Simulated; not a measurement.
## Frequency calculation of C3H4AlF

System: C3H4AlF, SMILES C#[C][Al]([CH3])[F].
Method: HF/STO-3G, RHF.

The geometry was optimised with HF/STO-3G. Figures and captions count atoms from 1; the log counts them from 0 in places.

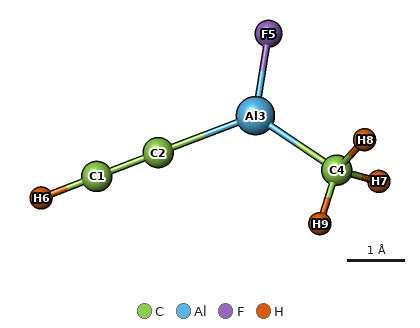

*The input geometry (ball-and-stick view, seen at a tilt; atoms are numbered from 1 in the order of the input). Sticks mark near contacts.*

Bond lengths as drawn: Al–C 1.86 to 1.89 Å, Al–F 1.60 Å, C–C 1.18 Å and C–H 1.07 to 1.08 Å.

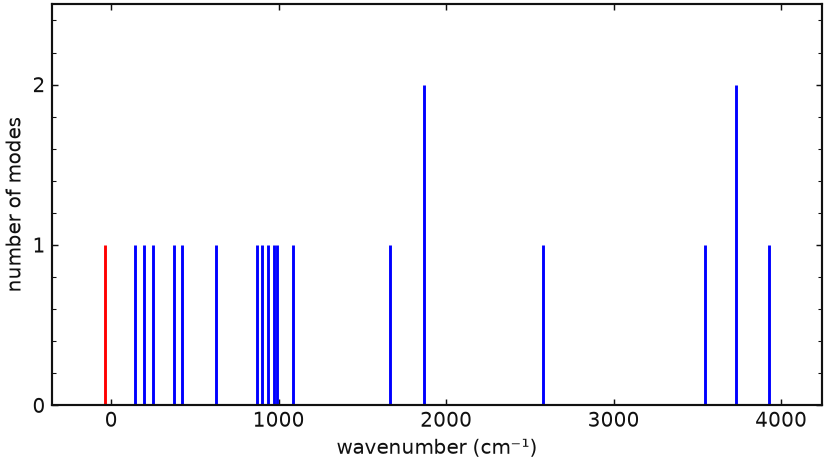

*Harmonic vibrational wavenumbers from the force constants; neighbouring modes closer than 18 cm⁻¹ are counted in one stick, and imaginary ones are drawn at negative wavenumbers.*

21 modes from 38i to 3928 cm⁻¹, 1 imaginary beyond 8i (38i cm⁻¹): not a clean minimum; so soft a mode can be a shallow saddle, an incomplete relaxation or noise of the force constants.

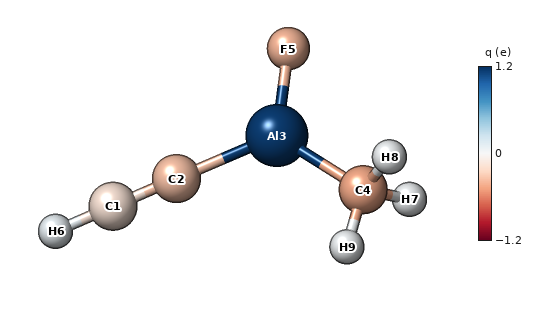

*Mulliken charges, as the colour of each atom (ball-and-stick view, seen at a tilt; atoms are numbered from 1 in the order of the input).*

By element: C −0.44 to −0.16, Al +1.13, F −0.38 and H +0.04 to +0.09 e.

These pictures come from the run below.

### Input
```yaml
crystal:
  periodic: [false, false, false]
  atoms:
    - symbol: C
      position_ang: [0.207005, 2.691207, 0.335802]
    - symbol: C
      position_ang: [0.288833, 1.580320, -0.043247]
    - symbol: Al
      position_ang: [0.411283, -0.176789, -0.632036]
    - symbol: C
      position_ang: [-0.422757, -1.614327, 0.261270]
    - symbol: F
      position_ang: [1.270088, -0.442458, -1.960195]
    - symbol: H
      position_ang: [0.133119, 3.697185, 0.678730]
    - symbol: H
      position_ang: [-1.151262, -2.107580, -0.370192]
    - symbol: H
      position_ang: [0.292880, -2.372109, 0.554949]
    - symbol: H
      position_ang: [-0.940589, -1.301649, 1.158017]
basis:
  gaussian:
    orbitals: STO-3G
hamiltonian:
  xc: hf
phonons:
  temperatures:
    t_min: 298.15
    t_max: 298.15
    t_step: 1
```

Command:
```bash
dft run run.yaml --threads 1 --pin off --max-ram 3480MiB --events-out events.jsonl --progress --plain --runs-dir runs
```

### What the program printed
```
Functional definition: HF
  name "HF"
  exchange = exact_x
  correlation = 0
461 factors; integrals over basis functions are off by at most 1.2e-5 eV
mean field evaluation 1: about -12286.6340 eV, gradient 2.2e1 eV
mean field evaluation 2: about -12286.6547 eV, gradient 2.2e1 eV
mean field evaluation 4: about -12288.8503 eV, gradient 1.5e0 eV
mean field evaluation 8: about -12288.8599 eV, gradient 4.7e-2 eV
mean field -12288.85995090 eV, -451.6072735072 hartree, gradient 5.7e-5 eV, S^2 0.000000; 0 other end points of the search recorded, 0 dependent functions left out
the calculation of the forces begins
reference -12288.85995090 eV, -451.6072735072 hartree; 22, 22 occupied and 11, 11 virtual orbitals, 461 factors
these checks for a lower state are left out or cut short: stability, starts, cluster_reference, orbital_swaps, neighbouring_geometries, increment
461 factors; integrals over basis functions are off by at most 1.2e-5 eV
mean field evaluation 16: about -12288.8599 eV, gradient 2.6e-6 eV
mean field -12288.85991586 eV, -451.6072722194 hartree, gradient 2.6e-6 eV, S^2 0.000000; 0 other end points of the search recorded, 0 dependent functions left out
[... from here on the field's lines of each further geometry are left out, up to the last ...]
the calculation of the forces begins
reference -12288.85984477 eV, -451.6072696069 hartree; 22, 22 occupied and 11, 11 virtual orbitals, 461 factors
these checks for a lower state are left out or cut short: stability, starts, cluster_reference, orbital_swaps, neighbouring_geometries, increment
461 factors; integrals over basis functions are off by at most 1.2e-5 eV
mean field evaluation 384: about -12288.8597 eV, gradient 1.6e-1 eV
mean field -12288.85984475 eV, -451.6072696063 hartree, gradient 2.6e-6 eV, S^2 0.000000; 0 other end points of the search recorded, 0 dependent functions left out
the calculation of the forces begins
reference -12288.85984475 eV, -451.6072696063 hartree; 22, 22 occupied and 11, 11 virtual orbitals, 461 factors
WARN: phonons: modes at or below zero, which the zero-point energy, F, S and C_V leave out: 1, the lowest at -37.50 cm⁻¹. A minimum has none, and a first-order saddle one
Total energy: -12288.85995090 eV, -451.6072735072 hartree
Atom 0 at     0.207005     2.691207     0.335802 Å, force    -0.000600    -0.000798     0.000508 eV/Å
Atom 1 at     0.288833     1.580320    -0.043247 Å, force     0.000409     0.000501     0.000074 eV/Å
Atom 2 at     0.411283    -0.176789    -0.632036 Å, force    -0.000995     0.001118     0.000409 eV/Å
Atom 3 at    -0.422757    -1.614327     0.261270 Å, force     0.000368     0.000682    -0.000084 eV/Å
Atom 4 at     1.270088    -0.442458    -1.960195 Å, force     0.000351    -0.000793     0.000035 eV/Å
Atom 5 at     0.133119     3.697185     0.678730 Å, force     0.000287     0.000215    -0.000466 eV/Å
Atom 6 at    -1.151262    -2.107580    -0.370192 Å, force    -0.000002    -0.000460    -0.000038 eV/Å
Atom 7 at     0.292880    -2.372109     0.554949 Å, force    -0.000227    -0.000493    -0.000331 eV/Å
Atom 8 at    -0.940589    -1.301649     1.158017 Å, force     0.000408     0.000028    -0.000107 eV/Å
Dipole moment:    -0.072655    -0.079457     0.089095 e Å
Vibrations: -37.50 142.24 193.31 248.25 374.10 421.84 627.86 868.43 897.87 933.39 969.01 989.08 1086.32 1664.54 1867.40 1869.24 2579.45 3547.58 3721.26 3734.94 3928.08 cm⁻¹, zero-point energy 1.900938 eV
```

### Summary

| quantity | value |
| --- | --- |
| outcome | converged |
| total energy | −451.607274 hartree |
| basis functions | 33 |
| largest force | 0.002 eV/Å |
| zero-point energy | 0.069858 hartree |
| dipole moment | 0.67 D |
| wavenumbers, lowest and highest | 38i and 3928 cm⁻¹ |
| hardware | 1 thread of Arm Neoverse V1, 24 GiB of memory available, shared host |
| wall time | 25 s |
| peak memory | 0.082 GiB |
